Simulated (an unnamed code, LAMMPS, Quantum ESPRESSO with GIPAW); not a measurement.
# A simulated 17O 3Q-MAS spectrum of P2Si4Na4O15

The model is a phosphosilicate glass of 25 atoms, P2Si4Na4O15, relaxed by DFT; shifts by GIPAW (PBE, against liquid water), field gradients by PAW. The triple-quantum MAS spectrum is simulated at 11.7 T (67.6 MHz, spin 5/2), sheared, with both axes in ppm so that δ_F1 = δ_iso − (10/17) δ_QIS and the centre of gravity δ_F2 = δ_iso + δ_QIS.

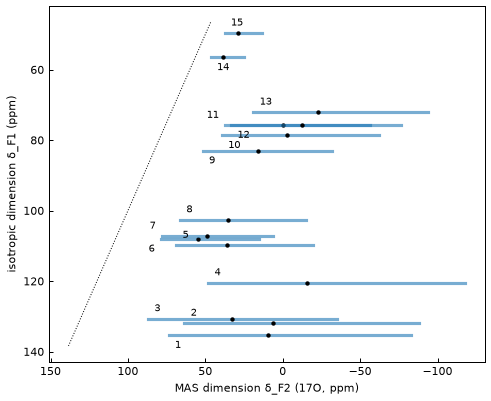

Each bar is the ridge of one atom, or of like atoms, drawn over its width; the dot is its centre of gravity, and the dotted line is δ_F1 = δ_F2.

```csv
ridge,atoms,δ_F1 (ppm),δ_F2 (ppm)
1,1,135.39,9.57
2,1,131.92,6.14
3,1,130.66,32.85
4,1,120.46,-15.69
5,1,109.83,35.75
6,1,108.07,54.94
7,1,107.23,49.16
8,1,102.59,35.17
9,1,83.03,15.97
10,1,78.67,-2.88
11,1,75.80,-0.07
12,1,75.78,-12.21
13,1,72.05,-23.08
14,1,56.57,38.67
15,1,49.60,28.88
```

**Question.** Find δ_iso and P_Q for each ridge.

δ_iso = (17 δ_F1 + 10 δ_F2) / 27 and δ_QIS = (17/27)(δ_F2 − δ_F1) = −6000 (P_Q/ν0)² ppm, with P_Q = |C_Q| (1 + η²/3)^½.

| ridge | δ_iso (ppm) | P_Q (MHz) | surroundings in the model | mean bond (Å) | bridge angle (°) |
| --- | --- | --- | --- | --- | --- |
| 1 | 88.8 | 7.76 | bridging P-O-Si | 1.635 | 131 |
| 2 | 85.3 | 7.76 | bridging P-O-Si | 1.639 | 142 |
| 3 | 94.4 | 6.84 | bridging P-O-Si | 1.668 | 125 |
| 4 | 70.0 | 8.08 | bridging P-O-Si | 1.626 | 145 |
| 5 | 82.4 | 5.96 | non-bridging P-O | 1.543 | - |
| 6 | 88.4 | 5.04 | non-bridging P-O | 1.477 | - |
| 7 | 85.7 | 5.27 | non-bridging P-O | 1.524 | - |
| 8 | 77.6 | 5.68 | non-bridging P-O | 1.542 | - |
| 9 | 58.2 | 5.67 | bridging Si-O-Si | 1.641 | 130 |
| 10 | 48.5 | 6.25 | bridging Si-O-Si | 1.649 | 143 |
| 11 | 47.7 | 6.03 | bridging Si-O-Si | 1.634 | 146 |
| 12 | 43.2 | 6.49 | bridging Si-O-Si | 1.637 | 143 |
| 13 | 36.8 | 6.75 | bridging Si-O-Si | 1.640 | 164 |
| 14 | 49.9 | 2.93 | non-bridging Si-O | 1.570 | - |
| 15 | 41.9 | 3.15 | non-bridging Si-O | 1.560 | - |

The last columns come from the model and can't be read from the spectrum alone. Sites with P_Q over about 8 MHz are hard to excite and would be weak in a measured spectrum. By surroundings the 17O shifts are bridging P-O-Si: 70.0 to 94.4; non-bridging P-O: 77.6 to 88.4; bridging Si-O-Si: 36.8 to 58.2; non-bridging Si-O: 41.9 to 49.9 ppm. Over the 5 sites of class bridging Si-O-Si, δ_iso falls with the mean bridging angle, by 0.60 ppm for each degree (correlation -0.93; few points, so a rough guide). The shares of structural units belong to this one small cell, cooled at 20 K/ps, and are not those of a real glass. In tests on four oxide crystals this set-up gave field gradients 4 to 9 % above those of a second PAW code at oxygen, and 6 % below at Al in corundum. The k mesh (2×2×2, shifted) is coarse and was not converged for this cell. The reference line of 17O has a scatter of 5.0 ppm.

Wall times in the study that this comes from, which may hold more runs than are used here (PBE, Na4Si4P2O15, 25 atoms, k-mesh 2×2×2), on shared hosts:

| program | run | cutoff | hardware | wall time |
| --- | --- | --- | --- | --- |
| unnamed code | SCF and fields at the nuclei | 420 eV | 4 threads of Arm Neoverse V2 | 6.9 s |

Each time is that of one step. Some steps read the files of earlier runs, which need not all be listed here.

[Logs are printed without paths, hosts, clocks, repeated set-up lines and the standing remarks that a program may print on its own settings, such as how far it seeks lower states.]

[Hosts, paths, dates, database ids (printed as entryN), source tags and the programs' standing remarks are cut or masked in the printed files.]

[Where a shifted k mesh is named, it is that of the shielding runs; field gradients and relaxations by the unnamed code can have run on the unshifted mesh.]

[This study's Quantum ESPRESSO runs used a patched development version (8.0dev).]
